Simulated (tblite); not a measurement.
# C4H6BCl2N: the cost of one run

Programs: tblite 0.8.0 and PySCF 2.14.0, with density-fitted response routines of our own. Each step states its level of theory. These are calculated values for one molecule in the gas phase, unless marked as measured. Atoms are numbered from 0 throughout.

### 1 Starting geometry

14 atoms, charge 0, multiplicity 1; geometry from: force field or distance geometry start.

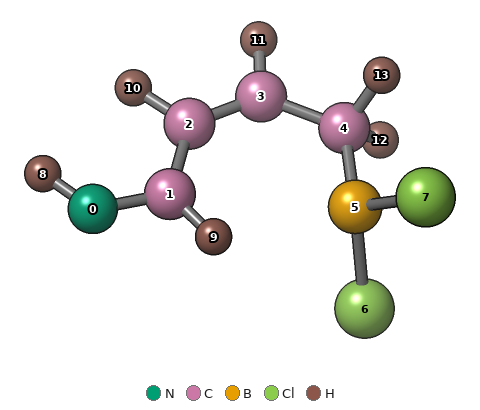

The starting geometry (nitrogen teal, carbon pink, boron amber, chlorine green, hydrogen brown), atoms numbered; sticks join atoms by distance.

### 2 Optimising the geometry with GFN2-xTB

Job settings and geometry (Å):

```
{"job": {"kind": "relax", "xc": "GFN2-xTB", "basis": "xTB"}, "charge": 0, "multiplicity": 1}
N     -2.271300    -1.558600     0.816700
C     -1.169700    -0.993400     0.483700
C     -1.209000     0.370600     0.050100
C     -0.249500     1.145600    -0.335700
C      1.173500     0.874700    -0.411600
B      1.718100    -0.532500    -0.024500
Cl     1.946400    -1.735200    -1.424400
Cl     3.076900    -0.606100     1.268800
H     -3.204200    -1.097800     0.782700
H     -0.295000    -1.616900     0.592600
H     -2.239100     0.822700     0.023800
H     -0.558300     2.174500    -0.630600
H      1.569600     1.114100    -1.449700
H      1.711100     1.637800     0.236000
```

Command:

```bash
$ OMP_NUM_THREADS=1 python probes_run.py task.json out
```

This one command runs all jobs of the session in turn.

Q: Estimate the wall time of this first job on 1 thread of Arm Neoverse V1, shared host.

About 1.1 s.
